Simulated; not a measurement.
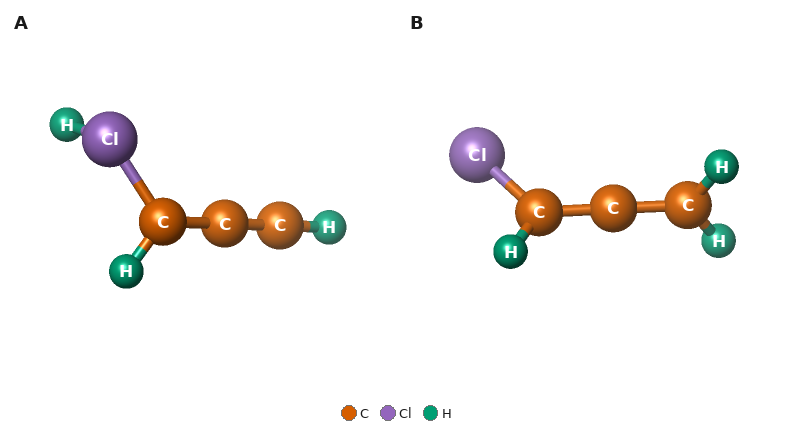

2 stationary structures of one formula. Geometries: PBE0-D4/def2-TZVP. Electronic energies: RHF-CCSD(T) (frozen core)/def2-TZVPP, without zero-point energy. No frequency run is at hand to confirm each as a minimum. Each is one conformer, not always the lowest.

> Rank them by energy, lowest first.

B is lowest (Cs); A lies 371.7 kJ/mol above it (C1).

Give E(B) − E(A) in kJ/mol at these levels too: ωB97M-V/def2-TZVPP; r2SCAN-D4/def2-TZVPP; PBE0-D4/def2-TZVP; PBE-D4/def2-TZVPP; PBE0-D4/def2-TZVPP; RHF-CCSD(T) (frozen core)/def2-TZVPP; B3LYP-D4/def2-TZVPP.

| level | E(B) − E(A) (kJ/mol) |
| --- | --- |
| ωB97M-V/def2-TZVPP | −370.5 |
| r2SCAN-D4/def2-TZVPP | −356.9 |
| PBE0-D4/def2-TZVP | −364.3 |
| PBE-D4/def2-TZVPP | −344.7 |
| PBE0-D4/def2-TZVPP | −363.1 |
| RHF-CCSD(T) (frozen core)/def2-TZVPP | −371.7 |
| B3LYP-D4/def2-TZVPP | −362.6 |

Cost: 14 timed runs behind this (inputs of 7 atoms) took 1.6 to 36 s of wall time each (median 3 s), on 2 threads of Arm Neoverse V2. The hosts were shared, so the times are rough. The program was a development build.
